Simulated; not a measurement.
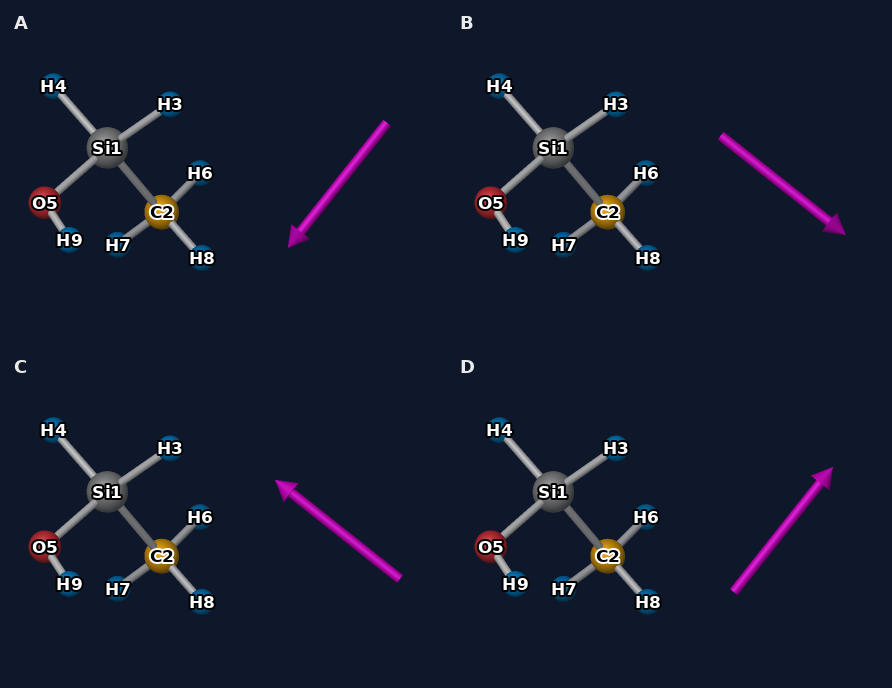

The same molecule four times, each with an arrow. Computed geometry: PBE0-D4/def2-TZVP optimisation. Method: RKS PBE0-D4/def2-TZVP.

Which arrow points along the dipole moment, from the negative to the positive end?

B. The dipole moment is 1.71 D; it points from the side of H4 to the side of H8 (the outermost atoms at the two ends).

Cost: the PBE0-D4/def2-TZVP relaxation behind this (9 atoms in its input) needed 12 s on 4 threads of Intel Xeon at 2.5 GHz. The host was shared, and the program was a development build.
